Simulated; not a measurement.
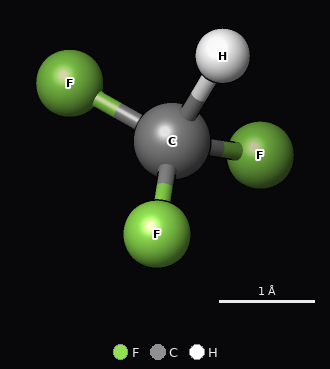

Figure 1. The input geometry (ball-and-stick view, seen at a tilt).

Run report: CHF₃ (charge +1), geometry relaxation

System: CHF₃, charge +1, multiplicity 2.
Method: UKS PBE0-D4/def2-TZVPP.

Log:
```
The last accepted step is kept in [file] (removed where the run ends without a failure and the disk answers)
Engine: dft, x86_64-unknown-linux-gnu
Functional definition: PBE0
  parameter a = 0.25
  parameter kappa = 0.804
  parameter beta = 0.06672455060314922
  exchange = (1 - a)*pbe_x(kappa = kappa, mu = beta*pi^2/3) + a*exact_x
  correlation = pbe_c(beta = beta)
707 factors; their error is unknown
mean field evaluation 1: about -9180.1014 eV, gradient 4.7e1 eV
mean field evaluation 2: about -9174.9628 eV, gradient 6.4e1 eV
mean field evaluation 4: about -9185.7233 eV, gradient 1.0e0 eV
mean field evaluation 8: about -9185.7639 eV, gradient 2.3e-1 eV
mean field evaluation 16: about -9185.7640 eV, gradient 8.5e-6 eV
mean field -9185.76398140 eV, -337.5705999821 hartree, gradient 8.5e-6 eV, S^2 0.754521; 0 other end points of the search recorded, 0 dependent functions left out
the calculation of the forces begins
reference -9185.76399731 eV, -337.5706005665 hartree; 17, 16 occupied and 121, 122 virtual orbitals, 707 factors
relax step   1: F+E_penalty+E_count = -9185.79488351 eV  Δ(F+E_penalty+E_count) = +0.000e0 eV  max|allowed force component| = 1.111e0 eV/Å  Δτ_max = 0.0000 Å  (32 SCF iters, accepted)
these checks for a lower state are left out or cut short: starts, cluster_reference, orbital_swaps, neighbouring_geometries, increment
707 factors; their error is unknown
mean field -9185.79936383 eV, -337.5719002622 hartree, gradient 1.8e-5 eV, S^2 0.754249; 0 other end points of the search recorded, 0 dependent functions left out
the calculation of the forces begins
reference -9185.79937988 eV, -337.5719008522 hartree; 17, 16 occupied and 121, 122 virtual orbitals, 707 factors
relax step   2: F+E_penalty+E_count = -9185.83030753 eV  Δ(F+E_penalty+E_count) = -3.542e-2 eV  max|allowed force component| = 5.398e-1 eV/Å  Δτ_max = 0.0113 Å  (35 SCF iters, accepted)
these checks for a lower state are left out or cut short: starts, cluster_reference, orbital_swaps, neighbouring_geometries, increment
707 factors; their error is unknown
mean field evaluation 32: about -9185.8134 eV, gradient 1.9e-5 eV
mean field -9185.81335970 eV, -337.5724146010 hartree, gradient 1.9e-5 eV, S^2 0.754001; 0 other end points of the search recorded, 0 dependent functions left out
the calculation of the forces begins
reference -9185.81337602 eV, -337.5724152010 hartree; 17, 16 occupied and 121, 122 virtual orbitals, 707 factors
relax step   3: F+E_penalty+E_count = -9185.84441046 eV  Δ(F+E_penalty+E_count) = -1.410e-2 eV  max|allowed force component| = 2.156e-1 eV/Å  Δτ_max = 0.0171 Å  (34 SCF iters, accepted)
these checks for a lower state are left out or cut short: starts, cluster_reference, orbital_swaps, neighbouring_geometries, increment
707 factors; their error is unknown
mean field -9185.81793483 eV, -337.5725827341 hartree, gradient 1.8e-5 eV, S^2 0.753836; 0 other end points of the search recorded, 0 dependent functions left out
the calculation of the forces begins
reference -9185.81795144 eV, -337.5725833443 hartree; 17, 16 occupied and 121, 122 virtual orbitals, 707 factors
relax step   4: F+E_penalty+E_count = -9185.84929333 eV  Δ(F+E_penalty+E_count) = -4.883e-3 eV  max|allowed force component| = 6.247e-2 eV/Å  Δτ_max = 0.0315 Å  (34 SCF iters, accepted)
these checks for a lower state are left out or cut short: starts, cluster_reference, orbital_swaps, neighbouring_geometries, increment
707 factors; their error is unknown
mean field -9185.81802385 eV, -337.5725860054 hartree, gradient 1.5e-5 eV, S^2 0.753781; 0 other end points of the search recorded, 0 dependent functions left out
the calculation of the forces begins
reference -9185.81804049 eV, -337.5725866170 hartree; 17, 16 occupied and 121, 122 virtual orbitals, 707 factors
relax step   5: F+E_penalty+E_count = -9185.84947399 eV  Δ(F+E_penalty+E_count) = -1.807e-4 eV  max|allowed force component| = 7.359e-3 eV/Å  Δτ_max = 0.0040 Å  (34 SCF iters, accepted)
these checks for a lower state are left out or cut short: starts, cluster_reference, orbital_swaps, neighbouring_geometries, increment
707 factors; their error is unknown
mean field -9185.81800049 eV, -337.5725851470 hartree, gradient 1.5e-5 eV, S^2 0.753771; 0 other end points of the search recorded, 0 dependent functions left out
the calculation of the forces begins
reference -9185.81801715 eV, -337.5725857591 hartree; 17, 16 occupied and 121, 122 virtual orbitals, 707 factors
relax step   6: F+E_penalty+E_count = -9185.84948226 eV  Δ(F+E_penalty+E_count) = -8.271e-6 eV  max|allowed force component| = 1.139e-3 eV/Å  Δτ_max = 0.0019 Å  (35 SCF iters, accepted)
707 factors; their error is unknown
mean field evaluation 64: about -9185.7738 eV, gradient 1.0e0 eV
```

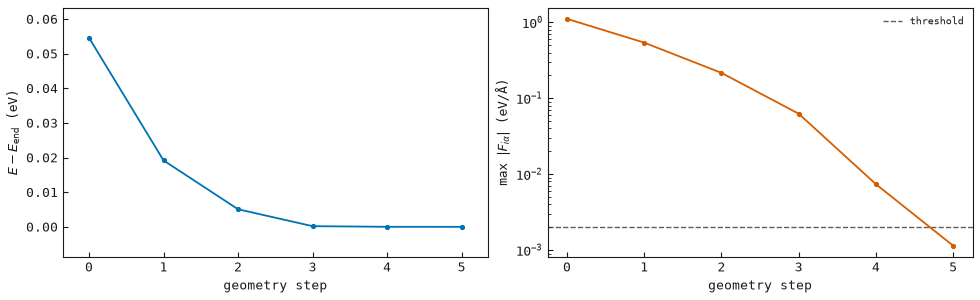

Figure 2. Progress of the relaxation, step by step (the first geometry is step 0 here and step 1 in the log).

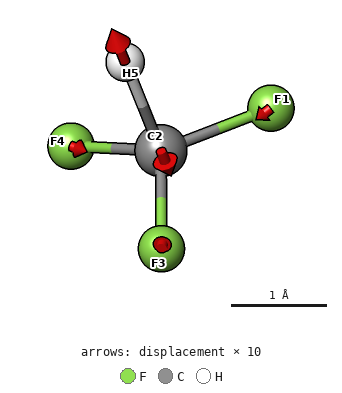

Figure 3. The starting structure with the displacements as red arrows, magnified 10 times (ball-and-stick view, seen at a tilt). The two geometries are laid on each other by the best rigid fit. After 5 geometry steps the energy has fallen by 0.055 eV. The largest force component goes from 1.1 to 0.0011 eV/Å. The atom that moves furthest after the best rigid fit is H5 (0.050 Å). By element the largest moves are H 0.050 Å, C 0.039 Å, F 0.021 Å. Among the contacts that change: C2–H5 1.297 → 1.385 Å, C2–F3 1.296 → 1.269 Å. (Atoms are counted from 1 in the order of the input.)

```
mean field -9185.81800049 eV, -337.5725851470 hartree, gradient 5.1e-5 eV, S^2 0.753771; 1 other end points of the search recorded, 0 dependent functions left out
the calculation of the forces begins
reference -9185.81801715 eV, -337.5725857591 hartree; 17, 16 occupied and 121, 122 virtual orbitals, 707 factors
Total energy: -9185.84949892 eV, -337.5737426927 hartree
Atom 0 at     1.107332    -0.583770    -0.034750 Å, force     0.000246    -0.000074     0.000579 eV/Å
Atom 1 at     0.003306     0.012860     0.155637 Å, force    -0.000022    -0.000097    -0.001139 eV/Å
Atom 2 at    -1.056979    -0.671853     0.021277 Å, force    -0.000213    -0.000096     0.000591 eV/Å
Atom 3 at    -0.054858     1.240658    -0.160942 Å, force     0.000002     0.000315     0.000552 eV/Å
Atom 4 at     0.034350     0.128105     1.535878 Å, force    -0.000014    -0.000048    -0.000584 eV/Å
Dipole moment:     0.011235     0.041705     0.499503 e Å
```

Trajectory as extended XYZ (Å, eV, eV/Å), 6 frames, from step=1 to step=6:
```
5
Properties=species:S:1:pos:R:3:forces:R:3 step=1 energy=-9185.79488
F     1.1260   -0.5932   -0.0305   -1.0039   0.5520   0.2722
C     0.0042    0.0161    0.1942   -0.0224  -0.0829  -0.9935
F    -1.0746   -0.6827    0.0264    0.9685   0.6322   0.2212
F    -0.0557    1.2619   -0.1589    0.0552  -1.1107   0.3872
H     0.0332    0.1239    1.4859    0.0025   0.0094   0.1129
5
Properties=species:S:1:pos:R:3:forces:R:3 step=2 energy=-9185.83031
F     1.1170   -0.5880   -0.0259   -0.4435   0.2408   0.0884
C     0.0039    0.0152    0.1840   -0.0121  -0.0451  -0.5398
F    -1.0658   -0.6768    0.0306    0.4264   0.2762   0.0658
F    -0.0551    1.2520   -0.1532    0.0236  -0.4925   0.1391
H     0.0331    0.1236    1.4816    0.0055   0.0206   0.2465
5
Properties=species:S:1:pos:R:3:forces:R:3 step=3 energy=-9185.84441
F     1.1078   -0.5834   -0.0282    0.0736  -0.0381   0.0054
C     0.0037    0.0143    0.1734   -0.0049  -0.0180  -0.2156
F    -1.0571   -0.6715    0.0278   -0.0699  -0.0439   0.0091
F    -0.0547    1.2415   -0.1545   -0.0035   0.0829  -0.0030
H     0.0335    0.1250    1.4986    0.0046   0.0170   0.2040
5
Properties=species:S:1:pos:R:3:forces:R:3 step=4 energy=-9185.84929
F     1.1081   -0.5841   -0.0340   -0.0365   0.0206   0.0159
C     0.0034    0.0132    0.1594   -0.0014  -0.0052  -0.0625
F    -1.0577   -0.6722    0.0220    0.0354   0.0235   0.0140
F    -0.0549    1.2416   -0.1603    0.0022  -0.0400   0.0201
H     0.0342    0.1276    1.5300    0.0003   0.0010   0.0125
5
Properties=species:S:1:pos:R:3:forces:R:3 step=5 energy=-9185.84947
F     1.1075   -0.5838   -0.0343   -0.0006   0.0000  -0.0033
C     0.0033    0.0129    0.1561    0.0001   0.0002   0.0025
F    -1.0571   -0.6719    0.0218    0.0004   0.0000  -0.0033
F    -0.0549    1.2408   -0.1605    0.0000  -0.0009  -0.0032
H     0.0343    0.1279    1.5340    0.0002   0.0006   0.0074
5
Properties=species:S:1:pos:R:3:forces:R:3 step=6 energy=-9185.84948
F     1.1073   -0.5838   -0.0348    0.0002  -0.0001   0.0006
C     0.0033    0.0129    0.1556    0.0000  -0.0001  -0.0011
F    -1.0570   -0.6719    0.0213   -0.0002  -0.0001   0.0006
F    -0.0549    1.2407   -0.1609    0.0000   0.0003   0.0006
H     0.0343    0.1281    1.5359    0.0000   0.0000  -0.0006
```

The run was set up as follows.

Input:
```yaml
crystal:
  periodic: [false, false, false]
  atoms:
    - { symbol: F, position_ang: [1.12600418, -0.59315281, -0.03054028] }
    - { symbol: C, position_ang: [0.00417222, 0.01607814, 0.19417855] }
    - { symbol: F, position_ang: [-1.07458597, -0.68271116, 0.02642196] }
    - { symbol: F, position_ang: [-0.05566823, 1.26185608, -0.15885175] }
    - { symbol: H, position_ang: [0.03322779, 0.12392975, 1.48589151] }
magnetization:
  spin_polarized: true
  initial_magnetization: 1
total_charge: 1
basis:
  gaussian: { orbitals: def2-TZVPP }
hamiltonian:
  xc: pbe0
  dispersion: d4
relax:
  f_tol: 0.002
  max_steps: 150
```

Launched with:
```bash
dft run input.yaml --threads 4 --pin off --max-ram 10240MiB --backend cpu --events-out ev --progress --plain --runs-dir out
```

Summary:

- outcome: converged
- total energy: −9185.8495 eV
- mean-field energy: −9185.8180 eV
- ⟨S²⟩: 0.754
- SCF solution under orbital rotations: stable
- largest force (length of the vector) at the end: 0.001 eV/Å
- hardware: 4 threads of Intel Xeon @ 2.50GHz (Skylake/Cascade Lake), 12 GiB of memory available, shared host
- wall time: 11 s (CPU time 40 s)
- peak memory: 0.28 GiB
